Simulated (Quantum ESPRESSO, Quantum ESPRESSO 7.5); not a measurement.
**puckered GeSe, 1 layer, stepped through biaxial strain**

Aim: how the results for puckered GeSe, 1 layer change with biaxial strain.

Main program and level: Quantum ESPRESSO 7.5; plane-wave DFT, PBE, GBRV ultrasoft pseudopotentials.

### 1. The starting structure

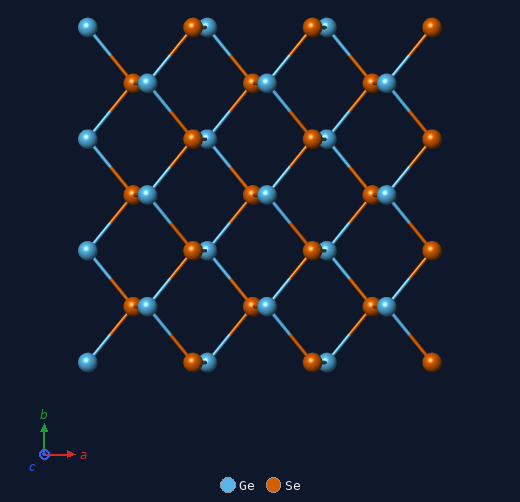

The cell as given, from above (germanium blue, selenium orange). 3×3×1 cells are drawn. Some periodic images of atoms are drawn too.

The cell holds 4 atoms: 2 Ge and 2 Se. Cell: a = 4.260 Å, b = 3.980 Å, c = 17.596 Å, α = 90.0°, β = 90.0°, γ = 90.0°. It derives from GeSe. Vacuum lies along c.

Set-up: Cell and atoms are first relaxed; each strained cell is then held and the atoms relax in it. A periodic run with 15 Å of vacuum in the starting cell gives the vacuum levels, and bands follow along a path.

Members -2, -1, 0, 1 and 2 took the same steps and show in the table alone.

### 2. Variable-cell relaxation of the reference

What the set-up leaves free in this member is relaxed.

The input, ref.relax.in:

```
&control
  prefix = 'ref.relax'
  outdir = './out'
  pseudo_dir = './pseudo'
  nstep = 80
  forc_conv_thr = 0.0004
  calculation = 'vc-relax'
  etot_conv_thr = 1e-06
/
&system
  ibrav = 0
  nat = 4
  ntyp = 2
  ecutwfc = 50
  ecutrho = 250
  occupations = 'smearing'
  smearing = 'fd'
  degauss = 0.004
/
&electrons
  conv_thr = 1e-09
  mixing_beta = 0.4
  electron_maxstep = 120
  mixing_mode = 'plain'
/
&ions
/
&cell
  cell_dofree = '2Dxy'
  press_conv_thr = 0.3
/
ATOMIC_SPECIES
  Ge  72.6300  ge_pbe_v1.4.uspp.F.UPF
  Se  78.9710  se_pbe_v1.uspp.F.UPF
CELL_PARAMETERS angstrom
  4.26000000000000 0.00000000000000 0.00000000000000
  0.00000000000000 3.98000000000000 0.00000000000000
  0.00000000000000 0.00000000000000 17.59600000000000
ATOMIC_POSITIONS crystal
  Ge  0.060000000000 0.000000000000 0.426233234826
  Se  0.440000000000 0.500000000000 0.431916344624
  Se  0.940000000000 0.000000000000 0.568083655376
  Ge  0.560000000000 0.500000000000 0.573766765174
K_POINTS automatic
  8 8 1 0 0 0
```

On the command line:

```sh
> OMP_NUM_THREADS=1 mpirun -n 4 pw.x -nk 4 -in ref.relax.in > ref.relax.out
```

What it wrote:

```text
Program PWSCF v.7.5 starts
[citation notice left out]

     Parallel version (MPI & OpenMP), running on       4 processor cores
     Number of MPI processes:                 4
     Threads/MPI process:                     1

     MPI processes distributed on     1 nodes
[...]
Current dimensions of program PWSCF are:
     Max number of different atomic species (ntypx) = 10
     Max number of k-points (npk) =  40000
     Max angular momentum in pseudopotentials (lmaxx) =  4
     Message from routine setup:
     using ibrav=0 with symmetry is DISCOURAGED, use correct ibrav instead

     K-points division:     npool     =       4
     Subspace diagonalization in iterative solution of the eigenvalue problem:
     a serial algorithm will be used

     G-vector sticks info
     --------------------
     sticks:   dense  smooth     PW     G-vecs:    dense   smooth      PW
     Sum        1201     953    281               134275    96097   15161

     Using Slab Decomposition

     bravais-lattice index     =            0
     lattice parameter (alat)  =       8.0502  a.u.
     unit-cell volume          =    2013.2756 (a.u.)^3
     number of atoms/cell      =            4
     number of atomic types    =            2
     number of electrons       =        40.00
     number of Kohn-Sham states=           24
     kinetic-energy cutoff     =      50.0000  Ry
     charge density cutoff     =     250.0000  Ry
     scf convergence threshold =      1.0E-09
     mixing beta               =       0.4000
     number of iterations used =            8  plain     mixing
     energy convergence thresh.=      1.0E-06
     force convergence thresh. =      4.0E-04
     press convergence thresh. =      3.0E-01
     Exchange-correlation= SLA  PW   PBE  PBE
                           (   1   4   3   4   0   0   0)
     nstep                     =           80

     celldm(1)=   8.050233  celldm(2)=   0.000000  celldm(3)=   0.000000
     celldm(4)=   0.000000  celldm(5)=   0.000000  celldm(6)=   0.000000

     crystal axes: (cart. coord. in units of alat)
               a(1) = (   1.000000   0.000000   0.000000 )
               a(2) = (   0.000000   0.934272   0.000000 )
               a(3) = (   0.000000   0.000000   4.130516 )

     reciprocal axes: (cart. coord. in units 2 pi/alat)
               b(1) = (  1.000000  0.000000  0.000000 )
               b(2) = (  0.000000  1.070352  0.000000 )
               b(3) = (  0.000000  0.000000  0.242100 )

     PseudoPot. # 1 for Ge read from file:
     ./pseudo/ge_pbe_v1.4.uspp.F.UPF
     Pseudo is Ultrasoft + core correction, Zval = 14.0
     Generated by new atomic code, or converted to UPF format
     Using radial grid of  873 points,  6 beta functions with:
                l(1) =   0
                l(2) =   0
                l(3) =   1
                l(4) =   1
                l(5) =   2
                l(6) =   2
     Q(r) pseudized with  8 coefficients,  rinner =    1.400   1.400   1.400
                                                       1.400   1.400

     PseudoPot. # 2 for Se read from file:
     ./pseudo/se_pbe_v1.uspp.F.UPF
     Pseudo is Ultrasoft + core correction, Zval =  6.0
     Generated by new atomic code, or converted to UPF format
     Using radial grid of  877 points,  6 beta functions with:
                l(1) =   0
                l(2) =   0
                l(3) =   1
                l(4) =   1
                l(5) =   2
                l(6) =   2
     Q(r) pseudized with  8 coefficients,  rinner =    1.300   1.300   1.300
                                                       1.300   1.300

     atomic species   valence    mass     pseudopotential
     Ge               14.00    72.63000     Ge( 1.00)
     Se                6.00    78.97100     Se( 1.00)

      4 Sym. Ops. (no inversion) found ( 2 have fractional translation)

   Cartesian axes

     site n.     atom                  positions (alat units)
         1        Ge     tau(   1) = (   0.0600000   0.0000000   1.7605634  )
         2        Se     tau(   2) = (   0.4400000   0.4671362   1.7840376  )
         3        Se     tau(   3) = (   0.9400000   0.0000000   2.3464789  )
         4        Ge     tau(   4) = (   0.5600000   0.4671362   2.3699531  )

     number of k points=    25  Fermi-Dirac smearing, width (Ry)=  0.0040
                       cart. coord. in units 2pi/alat
        k(    1) = (   0.0000000   0.0000000   0.0000000), wk =   0.0312500
        k(    2) = (   0.0000000   0.1337940   0.0000000), wk =   0.0625000
        k(    3) = (   0.0000000   0.2675879   0.0000000), wk =   0.0625000
        k(    4) = (   0.0000000   0.4013819   0.0000000), wk =   0.0625000
        k(    5) = (   0.0000000  -0.5351759   0.0000000), wk =   0.0312500
        k(    6) = (   0.1250000   0.0000000   0.0000000), wk =   0.0625000
        k(    7) = (   0.1250000   0.1337940   0.0000000), wk =   0.1250000
        k(    8) = (   0.1250000   0.2675879   0.0000000), wk =   0.1250000
        k(    9) = (   0.1250000   0.4013819   0.0000000), wk =   0.1250000
        k(   10) = (   0.1250000  -0.5351759   0.0000000), wk =   0.0625000
[...]
k(   25) = (  -0.5000000  -0.5351759   0.0000000), wk =   0.0312500

     Dense  grid:   134275 G-vectors     FFT dimensions: (  48,  40, 180)

     Smooth grid:    96097 G-vectors     FFT dimensions: (  40,  36, 150)

     Estimated max dynamical RAM per process >     240.59 MB

     Estimated total dynamical RAM >     864.01 MB

     Initial potential from superposition of free atoms

     starting charge      39.9981, renormalised to      40.0000

     negative rho (up, down):  2.141E-04 0.000E+00
     Starting wfcs are   26 randomized atomic wfcs

     total cpu time spent up to now is        2.4 secs

     per-process dynamical memory:   124.4 Mb

     Self-consistent Calculation

     iteration #  1     ecut=    50.00 Ry     beta= 0.40
     Davidson diagonalization with overlap
     ethr =  1.00E-02,  avg # of iterations =  2.3

     Threshold (ethr) on eigenvalues was too large:
     Diagonalizing with lowered threshold

     Davidson diagonalization with overlap
     ethr =  1.90E-04,  avg # of iterations =  2.5

     negative rho (up, down):  2.279E-04 0.000E+00

     total cpu time spent up to now is        9.3 secs

     total energy              =    -514.54747228 Ry
     estimated scf accuracy    <       0.07487012 Ry

     iteration #  2     ecut=    50.00 Ry     beta= 0.40
[...]
negative rho (up, down):  2.730E-04 0.000E+00

[...]
total   stress  (Ry/bohr**3)                   (kbar)     P=        4.92
   0.00006370   0.00000000   0.00000000            9.37        0.00        0.00
   0.00000000   0.00002736   0.00000000            0.00        4.02        0.00
   0.00000000   0.00000000   0.00000931            0.00        0.00        1.37

     Energy error            =      1.8E-03 Ry
     Gradient error          =      1.5E-02 Ry/Bohr
     Cell gradient error     =      9.4E+00 kbar

     number of scf cycles    =   2
     number of bfgs steps    =   1

     enthalpy           old  =    -514.5588285707 Ry
     enthalpy           new  =    -514.5605917986 Ry

     CASE: enthalpy          _new < enthalpy          _old

     new trust radius        =       0.0223049607 bohr
     new conv_thr            =       0.0000000004 Ry

     new unit-cell volume =   2025.77528 a.u.^3 (   300.18893 Ang^3 )
     density =      1.67721 g/cm^3

CELL_PARAMETERS (angstrom)
   4.277972633   0.000000000   0.000000000
   0.000000000   3.987885777   0.000000000
   0.000000000   0.000000000  17.596000000

ATOMIC_POSITIONS (crystal)
Ge               0.0549256141        0.0000000000        0.4261947866
Se               0.4450743859        0.5000000000        0.4315642942
Se               0.9450743859        0.0000000000        0.5684357058
Ge               0.5549256141        0.5000000000        0.5738052134

[...]
NEW-OLD atomic charge density approx. for the potential
     New effective cutoffs (rho, wfc):  249.75   49.98

     negative rho (up, down):  3.910E-04 0.000E+00

     total cpu time spent up to now is       88.0 secs

     per-process dynamical memory:   132.6 Mb

     Self-consistent Calculation

     iteration #  1     ecut=    50.00 Ry     beta= 0.40
     Davidson diagonalization with overlap
     ethr =  1.00E-06,  avg # of iterations =  5.1

     negative rho (up, down):  3.889E-04 0.000E+00

     total cpu time spent up to now is       94.8 secs

     total energy              =    -514.56201616 Ry
     estimated scf accuracy    <       0.00006426 Ry

[...]
iteration #  7     ecut=    50.00 Ry     beta= 0.40
[...]
negative rho (up, down):  3.893E-04 0.000E+00

[...]
End of self-consistent calculation

[...]
the Fermi energy is    -0.4360 ev

!    total energy              =    -514.56203403 Ry
     estimated scf accuracy    <          1.4E-10 Ry
     smearing contrib. (-TS)   =      -0.00000004 Ry
     internal energy E=F+TS    =    -514.56203399 Ry

     The total energy is F=E-TS. E is the sum of the following terms:
     one-electron contribution =   -1269.30718911 Ry
     hartree contribution      =     654.34793292 Ry
     xc contribution           =    -175.79416933 Ry
     ewald contribution        =     276.19139153 Ry

     convergence has been achieved in   7 iterations

     negative rho (up, down):  3.893E-04 0.000E+00

     Forces acting on atoms (cartesian axes, Ry/au):

     atom    1 type  1   force =    -0.01055415    0.00000000    0.00151333
     atom    2 type  2   force =     0.01055415    0.00000000   -0.00419639
     atom    3 type  2   force =     0.01055415    0.00000000    0.00419639
     atom    4 type  1   force =    -0.01055415   -0.00000000   -0.00151333

     Total force =     0.022031     Total SCF correction =     0.000020

     Computing stress (Cartesian axis) and pressure

     negative rho (up, down):  3.893E-04 0.000E+00
          total   stress  (Ry/bohr**3)                   (kbar)     P=        3.26
   0.00004724   0.00000000   0.00000000            6.95        0.00        0.00
   0.00000000   0.00001458   0.00000000            0.00        2.15        0.00
   0.00000000   0.00000000   0.00000470            0.00        0.00        0.69

     Energy error            =      1.4E-03 Ry
     Gradient error          =      1.1E-02 Ry/Bohr
     Cell gradient error     =      6.9E+00 kbar

     number of scf cycles    =   3
     number of bfgs steps    =   2

     enthalpy           old  =    -514.5605917986 Ry
     enthalpy           new  =    -514.5620340303 Ry

     CASE: enthalpy          _new < enthalpy          _old

     new trust radius        =       0.0335257603 bohr
     new conv_thr            =       0.0000000003 Ry

     new unit-cell volume =   2035.12434 a.u.^3 (   301.57431 Ang^3 )
     density =      1.66950 g/cm^3

CELL_PARAMETERS (angstrom)
   4.292608067   0.000000000   0.000000000
   0.000000000   3.992630836   0.000000000
   0.000000000   0.000000000  17.596000000

ATOMIC_POSITIONS (crystal)
Ge               0.0510320204        0.0000000000        0.4262873481
Se               0.4489679796        0.5000000000        0.4312172042
Se               0.9489679796        0.0000000000        0.5687827958
Ge               0.5510320204        0.5000000000        0.5737126519

[...]
NEW-OLD atomic charge density approx. for the potential
     New effective cutoffs (rho, wfc):  249.68   49.97

     negative rho (up, down):  3.963E-04 0.000E+00

     total cpu time spent up to now is      124.4 secs

     per-process dynamical memory:   132.6 Mb

[...]
!    total energy              =    -514.56334202 Ry
[...]
Total force =     0.011352     Total SCF correction =     0.000030
[...]
number of bfgs steps    =   3
[...]
new trust radius        =       0.0308290115 bohr
[...]
!    total energy              =    -514.56380545 Ry
[...]
Total force =     0.007801     Total SCF correction =     0.000017
[...]
number of bfgs steps    =   4
[...]
new trust radius        =       0.0095060174 bohr
[...]
!    total energy              =    -514.56389788 Ry
[...]
Total force =     0.007987     Total SCF correction =     0.000039
[...]
number of bfgs steps    =   5
[...]
new trust radius        =       0.0104606569 bohr
[...]
!    total energy              =    -514.56400822 Ry
[...]
Total force =     0.008053     Total SCF correction =     0.000025
[...]
number of bfgs steps    =   6
[...]
new trust radius        =       0.0156931780 bohr
[...]
!    total energy              =    -514.56510471 Ry
[...]
Total force =     0.000531     Total SCF correction =     0.000003
[...]
number of bfgs steps    =  24
[...]
new trust radius        =       0.0041121700 bohr
[...]
!    total energy              =    -514.56510577 Ry
[...]
Total force =     0.000383     Total SCF correction =     0.000006
[...]
number of bfgs steps    =  25
[...]
new trust radius        =       0.0045051536 bohr
[...]
Self-consistent Calculation

     iteration #  1     ecut=    50.00 Ry     beta= 0.40
     Davidson diagonalization with overlap
     ethr =  1.00E-06,  avg # of iterations =  2.0

     Threshold (ethr) on eigenvalues was too large:
     Diagonalizing with lowered threshold

     Davidson diagonalization with overlap
     ethr =  5.02E-10,  avg # of iterations =  5.2

     negative rho (up, down):  4.006E-04 0.000E+00

     total cpu time spent up to now is      948.2 secs

     total energy              =    -514.56510770 Ry
     estimated scf accuracy    <       0.00000017 Ry

[...]
iteration #  4     ecut=    50.00 Ry     beta= 0.40
[...]
negative rho (up, down):  4.006E-04 0.000E+00

[...]
total energy              =    -514.56510773 Ry
     estimated scf accuracy
[key lines of the parts left out:]
the Fermi energy is    -0.3137 ev
convergence has been achieved in   5 iterations
```

It took 20 min on 4 MPI ranks of Arm Neoverse V1, shared host; peak memory 1 GiB; 78 min of CPU time.

The steps of the relaxation (22 of 32):

```
step  energy less that of the first step (eV)  largest force (eV/Å)  volume (Å³)
   1                                   0.0000                0.5204       298.34
   2                                  -0.0240                0.4063       299.23
   4                                  -0.0614                0.1461       301.57
   5                                  -0.0677                0.1224       302.74
   7                                  -0.0705                0.1202       303.03
   8                                  -0.0727                0.1102       303.04
  10                                  -0.0798                0.1052       302.65
  11                                  -0.0830                0.0889       301.93
  13                                  -0.0847                0.0358       301.10
  14                                  -0.0849                0.0257       301.07
  16                                  -0.0850                0.0057       301.06
  17                                  -0.0850                0.0057       301.04
  19                                  -0.0851                0.0069       300.92
  20                                  -0.0851                0.0077       300.81
  22                                  -0.0852                0.0097       300.41
  23                                  -0.0853                0.0102       300.07
  25                                  -0.0854                0.0077       299.25
  26                                  -0.0854                0.0055       299.18
  28                                  -0.0854                0.0066       299.29
  29                                  -0.0855                0.0064       299.46
  31                                  -0.0855                0.0012       299.56
  32                                  -0.0856                0.0012       299.56
```

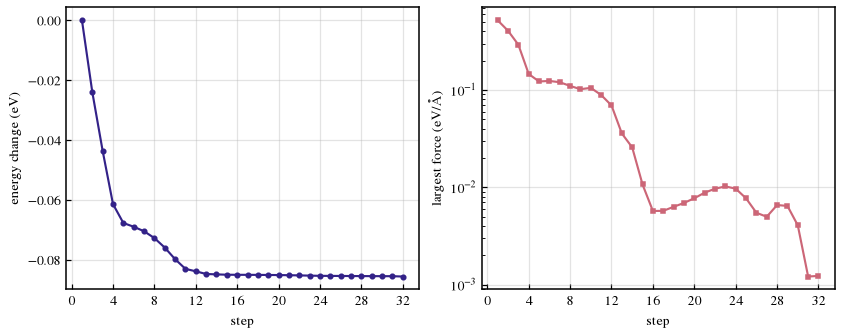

Energy and largest force along the relaxation.

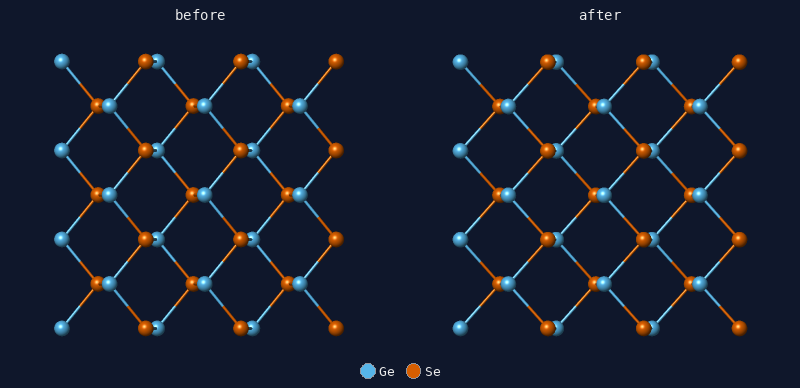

The structure before and after the relaxation, drawn at the same scale.

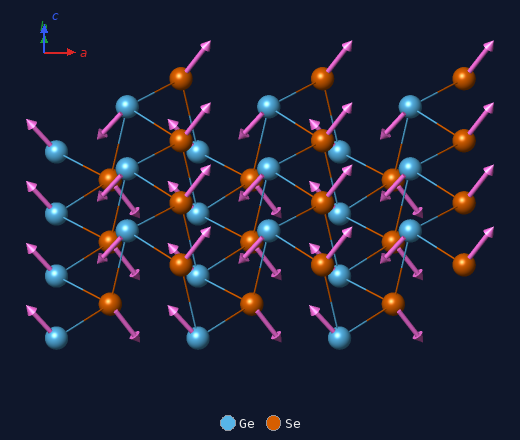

Displacements in the relaxation, exaggerated, measured against the changing cell; the longest in the cell stands for 0.12 Å. 3×3×1 cells are drawn. Some periodic images of atoms are drawn too.

```
cell as run  before  after  change
      a (Å)   4.260  4.287  +0.6 %
      b (Å)   3.980  3.971  -0.2 %
```

The atoms that moved most (Å, along periodic axes as changes of fractional coordinates times the final cell, across vacuum about the mean position):

```
atom      dx     dy      dz  length
 Se2   0.069  0.000  -0.101   0.122
 Se3   0.069  0.000   0.101   0.122
 Ge4  -0.069  0.000  -0.085   0.110
 Ge1  -0.069  0.000   0.085   0.110
```

 The last row is no step: it is a fresh SCF in the final cell with a new plane-wave basis, -0 meV from the row before.

Numbers from this step:

| Quantity | Value |
| --- | --- |
| free energy | -7001.0151 eV |
| Fermi energy | -0.3265 eV |

[end of part 1 of 8]

[Logs are printed without paths, hosts, clocks, repeated set-up lines and the standing remarks that a program may print on its own settings, such as how far it seeks lower states.]

[Hosts, paths, dates, database ids (printed as entryN), source tags and the programs' standing remarks are cut or masked in the printed files.]

[Maps of the electrostatic potential energy from the unnamed code leave out the sawtooth potential of an applied field or a dipole correction, so their vacuum need not be flat; planar profiles and work functions include it.]
